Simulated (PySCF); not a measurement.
## Geometry relaxation, with input and output: C$_{2}$F$_{4}$ (charge +1)

System: C$_{2}$F$_{4}$, charge +1, multiplicity 2.
Method: PBE0-D3(BJ)/def2-SVP geometry optimisation, gas phase (PySCF 2.14.0).

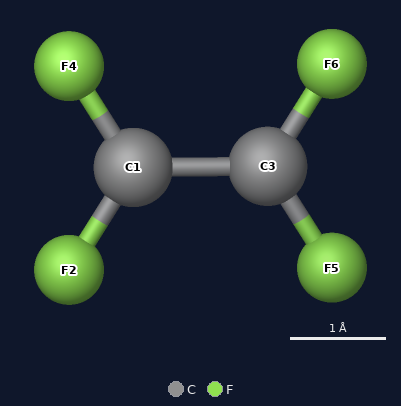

The input geometry (ball-and-stick view, seen on its broad side; atoms are numbered from 1 in the order of the input).

Key numbers:

| quantity | value |
| --- | --- |
| outcome | converged |
| total energy | −474.342236 hartree |
| ⟨S²⟩ | 0.751 |
| point group | D2h |
| hardware | 1 CPU thread, shared host |
| wall time | 21 s |
| peak memory | 0.46 GiB |

The input:
```
{"job": {"xc": "PBE0", "basis": "def2-SVP", "d3": "d3bj", "grid": 1, "kind": "geom"}, "charge": 1, "multiplicity": 2}
C      0.963666    -0.592096     0.458914
F      1.448556     0.445241    -0.101334
C     -0.369481    -1.019842     0.229974
F      1.752818    -1.221091     1.237730
F     -1.159294    -0.391502    -0.548971
F     -0.853959    -2.057774     0.789816
```

The first line tells a small driver script what to run in PySCF; the rest is the geometry in Å.

Launch command:
```bash
OMP_NUM_THREADS=1 python <driver script> task.json out
```

Log:
```
step   0  E = -474.33973784  max force = 0.030314
step   1  E = -474.32186817  max force = 0.090044
step   2  E = -474.33522770  max force = 0.065710
step   3  E = -474.34137431  max force = 0.011877
step   4  E = -474.34149849  max force = 0.007317
step   5  E = -474.34222934  max force = 0.000906
step   6  E = -474.34223553  max force = 0.000245
optimisation converged
```

Trajectory as extended XYZ (Å, eV, eV/Å), 7 frames, from step=0 to step=6:
```
6
Properties=species:S:1:pos:R:3:forces:R:3 step=0 energy=-12907.44171
C     0.9637   -0.5921    0.4589    1.5462   0.4976   0.2632
F     1.4486    0.4452   -0.1013   -0.7665  -0.9095   0.3303
C    -0.3695   -1.0198    0.2300   -1.5588  -0.5040  -0.2693
F     1.7528   -1.2211    1.2377   -1.0071   0.2879  -0.6355
F    -1.1593   -0.3915   -0.5490    1.0162  -0.2878   0.6411
F    -0.8540   -2.0578    0.7898    0.7699   0.9159  -0.3298
6
Properties=species:S:1:pos:R:3:forces:R:3 step=1 energy=-12906.95545
C     0.2885   -1.3924    0.7425   -4.6303   0.1543  -1.9589
F     1.1473   -1.9285    1.4392    1.0976   0.1360   0.3374
C     0.2979   -0.2125   -0.0624    4.5693  -0.5649   2.2203
F    -0.8675   -1.9376    0.6582    0.3246  -0.7937   0.6960
F     1.4667    0.3015    0.0496   -0.2920   1.0705  -0.8783
F    -0.5507    0.3324   -0.7610   -1.0692  -0.0023  -0.4165
6
Properties=species:S:1:pos:R:3:forces:R:3 step=2 energy=-12907.31898
C     0.2480   -1.4117    0.7402   -3.0560   0.4444  -1.5446
F     1.1420   -1.9143    1.4274    0.6588  -0.1450   0.3528
C     0.3414   -0.2198   -0.0401    3.3790   0.2081   1.2264
F    -0.9033   -1.9678    0.6647    0.8513  -0.2348   0.5179
F     1.4810    0.3660    0.0107   -0.7068  -0.1716  -0.1786
F    -0.5267    0.3104   -0.7367   -1.1262  -0.1011  -0.3739
6
Properties=species:S:1:pos:R:3:forces:R:3 step=3 energy=-12907.48624
C     0.1865   -1.4062    0.7079   -0.6107   0.0711  -0.2840
F     1.1427   -1.8468    1.3807    0.0943  -0.4996   0.3668
C     0.3847   -0.2128   -0.0262    0.4062   0.1588   0.0789
F    -0.9219   -2.0142    0.6896    0.5547   0.1547   0.1048
F     1.5147    0.3520    0.0403   -0.4749  -0.0013  -0.2045
F    -0.5244    0.2909   -0.7261    0.0304   0.1163  -0.0620
6
Properties=species:S:1:pos:R:3:forces:R:3 step=4 energy=-12907.48962
C     0.2054   -1.4003    0.7123    0.2726  -0.3763   0.3605
F     1.0949   -1.9364    1.4232    0.2073   0.3499  -0.1539
C     0.4143   -0.2015   -0.0183   -0.1491   0.1110  -0.1593
F    -0.9023   -1.9854    0.6747   -0.3608   0.0852  -0.1993
F     1.5014    0.4265   -0.0175    0.0576  -0.1980   0.1609
F    -0.5313    0.2600   -0.7083   -0.0275   0.0282  -0.0090
6
Properties=species:S:1:pos:R:3:forces:R:3 step=5 energy=-12907.50951
C     0.1973   -1.4056    0.7126   -0.0248  -0.0067  -0.0073
F     1.1216   -1.8961    1.4082   -0.0134   0.0102  -0.0200
C     0.3983   -0.2070   -0.0223    0.0327   0.0212  -0.0071
F    -0.9114   -1.9974    0.6784    0.0432   0.0252   0.0006
F     1.5044    0.3895    0.0071   -0.0298  -0.0466   0.0224
F    -0.5280    0.2795   -0.7179   -0.0079  -0.0033   0.0113
6
Properties=species:S:1:pos:R:3:forces:R:3 step=6 energy=-12907.50968
C     0.1966   -1.4053    0.7116   -0.0102  -0.0022  -0.0018
F     1.1224   -1.8928    1.4067    0.0023  -0.0126  -0.0010
C     0.3977   -0.2075   -0.0232    0.0040   0.0101  -0.0010
F    -0.9107   -1.9982    0.6794    0.0069   0.0063  -0.0030
F     1.5046    0.3861    0.0096   -0.0032  -0.0084   0.0030
F    -0.5282    0.2805   -0.7181    0.0003   0.0069   0.0037
```

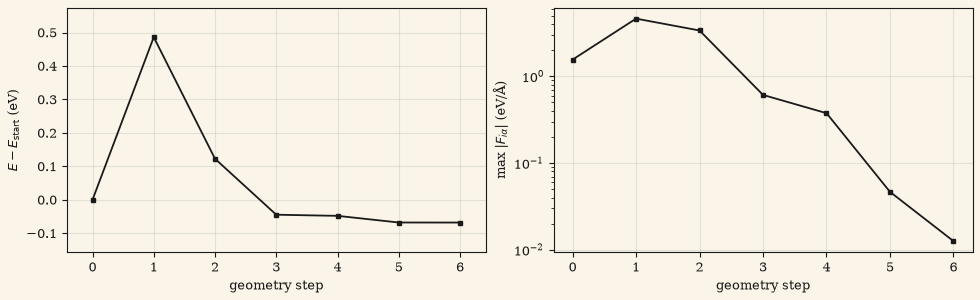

Progress of the relaxation, step by step (steps are counted from 0).

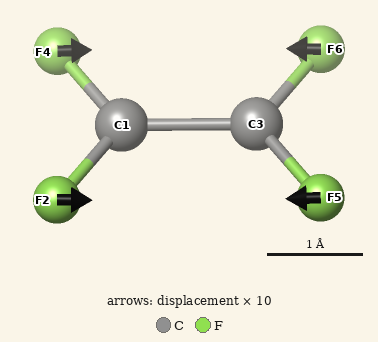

The starting structure with the displacements as black arrows, magnified 10 times (ball-and-stick view, seen at a tilt). The two geometries are laid on each other by the best rigid fit. After 6 geometry steps the energy has fallen by 0.068 eV. Largest force component: 1.6 eV/Å at the start, 0.013 eV/Å at the end. The largest moves after the best rigid fit, 0.038 Å, are those of F2 and F5. Largest moves by element: F 0.038 Å, C 0.001 Å. Distances before and after: C1–F2 1.275 → 1.256 Å. Among the angles that change: F2–C1–F4 115.8° → 118.7°. (Atoms are counted from 1 in the order of the input.)

Hardware used: one thread of Arm Neoverse V1. The machine was shared with other jobs.
